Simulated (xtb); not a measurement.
**Run report: C$_{2}$H$_{13}$NSi$_{3}$, molecular dynamics (part 1 of 2)**

- system: C$_{2}$H$_{13}$NSi$_{3}$
- method: GFN1-xTB (xtb 6.7.1 later snapshot)

The geometry was optimised with GFN1-xTB.

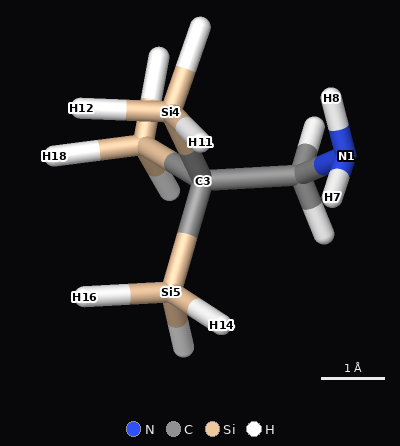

*The starting structure (stick view, seen at a tilt; atoms are numbered from 1 in the order of the input).*

### Input file (coord)
```
$coord
      3.354339460256      1.011891647953     -2.716613584978  n
      1.552183244245      2.197335743192     -1.013214456241  c
     -0.286822631196      0.203636887190      0.258665711939  c
      1.290512867768     -3.050169143236      0.517595985535  si
     -3.290145463802     -0.212310730102     -1.715852423899  si
     -1.205853137385      1.268403072110      3.590026102519  si
      2.424197364454     -0.027816768554     -4.032240912943  h
      4.546510980498     -0.130561177950     -1.738453548349  h
      2.631783779244      3.227992371563      0.425793090401  h
      0.478232990359      3.600325109898     -2.098503066874  h
      1.673862709410     -4.281646966871     -1.914405947813  h
     -0.272063870162     -4.746009367475      2.020495172450  h
      3.742734870650     -2.898348546384      1.759618480945  h
     -2.661339095833     -0.775562498808     -4.336694688881  h
     -4.789208506684      2.096859005146     -1.746730548775  h
     -4.862076346050     -2.254197602282     -0.757666792407  h
      0.999400558270      1.351872275035      5.236601166689  h
     -3.075661548657     -0.396294465595      4.724220825258  h
     -2.250644917168      3.814601155170      3.537397229948  h
$end
```

### File input.inp
```
$md
   temp=500
   time=0.2
   step=0.25
   dump=20
   hmass=1
   shake=0
   nvt=false
$end
```

Run on 1 thread of Arm Neoverse V1, 24 GiB of memory available, shared host.

Run as:
```bash
xtb coord -I input.inp -u 0 --gfn1 --md > run.log 2> xtb.err
```

### Log
```
* xtb version 6.7.1
   ID    Z sym.   atoms
    1    7 n      1
    2    6 c      2, 3
    3   14 si     4-6
    4    1 h      7-19

           -------------------------------------------------
          |                Calculation Setup                |
           -------------------------------------------------

          program call               : xtb coord -I input.inp -u 0 --gfn1 --md
          coordinate file            : coord
          omp threads                :                     1

########################################################################
[WARNING] Please study the warnings concerning your input carefully
-1- prog_main_parseArguments: The use of '--gfn1' is discouraged, please use '--gfn 1' next time
########################################################################

           -------------------------------------------------
          |                 G F N 1 - x T B                 |
           -------------------------------------------------

      * Hamiltonian:
        H0-scaling (s, p, d)           1.850000    2.250000    2.000000
        zeta-weighting                 0.000000
      * Dispersion:
        s8                             2.400000
        a1                             0.630000
        a2                             5.000000
        s9                             0.000000
      * Repulsion:
        kExp                           1.500000
        rExp                           1.000000
      * Coulomb:
        alpha                          2.000000
        third order                    atomic
        anisotropic                    false
      * Halogen bond correction:
        rad-scale                      1.300000
        damping                        0.440000

          ...................................................
          :                      SETUP                      :
          :.................................................:
          :  # basis functions                  68          :
          :  # atomic orbitals                  65          :
          :  # shells                           41          :
          :  # electrons                        38          :
          :  # halogen bonds                     0          :
          :  max. iterations                   250          :
          :  Hamiltonian                  GFN1-xTB          :
          :  restarted?                      false          :
          :  GBSA solvation                  false          :
          :  PC potential                    false          :
          :  electronic temp.          300.0000000     K    :
          :  accuracy                    1.0000000          :
          :  -> integral cutoff          0.2500000E+02      :
          :  -> integral neglect         0.1000000E-07      :
          :  -> SCF convergence          0.1000000E-05 Eh   :
          :  -> wf. convergence          0.2000000E-04 e    :
          :  Broyden damping             0.4000000          :
          :  net charge                          0          :
          :  unpaired electrons                  0          :
          ...................................................

 iter      E             dE          RMSdq      gap      omega  full diag
   1    -20.1546293 -0.201546E+02  0.640E+00    4.19       0.0  T
   2    -20.1999023 -0.452729E-01  0.387E+00    5.08       1.0  T
   3    -20.1987102  0.119204E-02  0.743E-01    5.09       1.0  T
   4    -20.2048393 -0.612904E-02  0.232E-01    5.27       1.0  T
   5    -20.2050210 -0.181746E-03  0.211E-02    5.23       1.1  T
   6    -20.2050260 -0.496028E-05  0.928E-03    5.21       2.5  T
   7    -20.2050268 -0.871189E-06  0.228E-03    5.21      10.1  T
   8    -20.2050269 -0.398372E-07  0.298E-04    5.21      77.1  T
   9    -20.2050269  0.167802E-09  0.244E-04    5.21      94.1  T
  10    -20.2050269 -0.506077E-09  0.369E-05    5.21     621.5  T
  11    -20.2050269 -0.107505E-10  0.455E-06    5.21    5044.0  T

   *** convergence criteria satisfied after 11 iterations ***

         #    Occupation            Energy/Eh            Energy/eV
      -------------------------------------------------------------
         1        2.0000           -0.7580825             -20.6285
       ...           ...                  ...                  ...
        13        2.0000           -0.4711349             -12.8202
        14        2.0000           -0.4686504             -12.7526
        15        2.0000           -0.4683271             -12.7438
        16        2.0000           -0.4659065             -12.6780
        17        2.0000           -0.4301642             -11.7054
        18        2.0000           -0.4240965             -11.5403
        19        2.0000           -0.4094409             -11.1415 (HOMO)
        20                         -0.2179323              -5.9302 (LUMO)
        21                         -0.2154594              -5.8629
        22                         -0.2148201              -5.8456
        23                         -0.1901630              -5.1746
        24                         -0.1886955              -5.1347
       ...                                ...                  ...
        65                          1.9503265              53.0711
      -------------------------------------------------------------
                  HL-Gap            0.1915086 Eh            5.2112 eV
             Fermi-level           -0.3136866 Eh           -8.5358 eV

 SCC (total)                   0 d,  0 h,  0 min,  0.023 sec
 SCC setup                      ...        0 min,  0.000 sec (  0.544%)
 Dispersion                     ...        0 min,  0.000 sec (  0.240%)
 classical contributions        ...        0 min,  0.000 sec (  0.078%)
 integral evaluation            ...        0 min,  0.005 sec ( 21.861%)
 iterations                     ...        0 min,  0.008 sec ( 32.620%)
 molecular gradient             ...        0 min,  0.010 sec ( 43.822%)
 printout                       ...        0 min,  0.000 sec (  0.747%)

         :::::::::::::::::::::::::::::::::::::::::::::::::::::
         ::                     SUMMARY                     ::
         :::::::::::::::::::::::::::::::::::::::::::::::::::::
         :: total energy             -20.014750297249 Eh    ::
         :: gradient norm              0.000103789409 Eh/a0 ::
         :: HOMO-LUMO gap              5.211214113986 eV    ::
         ::.................................................::
         :: SCC energy               -20.205026873816 Eh    ::
         :: -> electrostatic           0.026741123739 Eh    ::
         :: repulsion energy           0.200203944769 Eh    ::
         :: dispersion energy         -0.009927368202 Eh    ::
         :: halogen bond corr.         0.000000000000 Eh    ::
         :: add. restraining           0.000000000000 Eh    ::
         :: total charge              -0.000000000000 e     ::
         :::::::::::::::::::::::::::::::::::::::::::::::::::::

           -------------------------------------------------
          |                Property Printout                |
           -------------------------------------------------

    * Orbital Energies and Occupations

         #    Occupation            Energy/Eh            Energy/eV
      -------------------------------------------------------------
         1        2.0000           -0.7580825             -20.6285
       ...           ...                  ...                  ...
         7        2.0000           -0.5598775             -15.2350
         8        2.0000           -0.5267857             -14.3346
         9        2.0000           -0.5052389             -13.7483
        10        2.0000           -0.4989489             -13.5771
        11        2.0000           -0.4767963             -12.9743
        12        2.0000           -0.4750775             -12.9275
        13        2.0000           -0.4711349             -12.8202
        14        2.0000           -0.4686504             -12.7526
        15        2.0000           -0.4683271             -12.7438
        16        2.0000           -0.4659065             -12.6780
        17        2.0000           -0.4301642             -11.7054
        18        2.0000           -0.4240965             -11.5403
        19        2.0000           -0.4094409             -11.1415 (HOMO)
        20                         -0.2179323              -5.9302 (LUMO)
        21                         -0.2154594              -5.8629
        22                         -0.2148201              -5.8456
        23                         -0.1901630              -5.1746
        24                         -0.1886955              -5.1347
        25                         -0.1825532              -4.9675
        26                         -0.1443254              -3.9273
        27                         -0.1401896              -3.8148
        28                         -0.1365693              -3.7162
        29                         -0.0939119              -2.5555
        30                         -0.0843406              -2.2950
       ...                                ...                  ...
        65                          1.9503265              53.0711
      -------------------------------------------------------------
                  HL-Gap            0.1915086 Eh            5.2112 eV
             Fermi-level           -0.3136866 Eh           -8.5358 eV

  Mulliken/CM5 charges         n(s)   n(p)   n(d)
     1     -0.47267 -0.92730   1.464  4.009  0.000
     2      0.12653  0.08745   1.005  2.869  0.000
     3     -0.23927 -0.15212   1.102  3.137  0.000
     4      0.24888 -0.05077   1.282  1.899  0.570
     5      0.25535 -0.04236   1.289  1.901  0.555
     6      0.25490 -0.04302   1.289  1.902  0.555
     7      0.20289  0.39294   0.797  0.000  0.000
     8      0.20364  0.39514   0.796  0.000  0.000
     9      0.02875  0.09571   0.971  0.000  0.000
    10      0.02808  0.09486   0.972  0.000  0.000
    11     -0.07572  0.01254   1.076  0.000  0.000
    12     -0.06805  0.01946   1.068  0.000  0.000
    13     -0.07491  0.01271   1.075  0.000  0.000
    14     -0.07392  0.01328   1.074  0.000  0.000
    15     -0.07079  0.01608   1.071  0.000  0.000
    16     -0.06518  0.02253   1.065  0.000  0.000
    17     -0.07111  0.01577   1.071  0.000  0.000
    18     -0.06496  0.02276   1.065  0.000  0.000
    19     -0.07246  0.01436   1.072  0.000  0.000

Wiberg/Mayer (AO) data.
largest (>0.10) Wiberg bond orders for each atom

 ---------------------------------------------------------------------------
     #   Z sym  total        # sym  WBO       # sym  WBO       # sym  WBO
```

Run time: the xtb run behind this (19 atoms in its input) took 16 s (wall time) on one thread of Arm Neoverse V1. The machine was shared with other jobs.
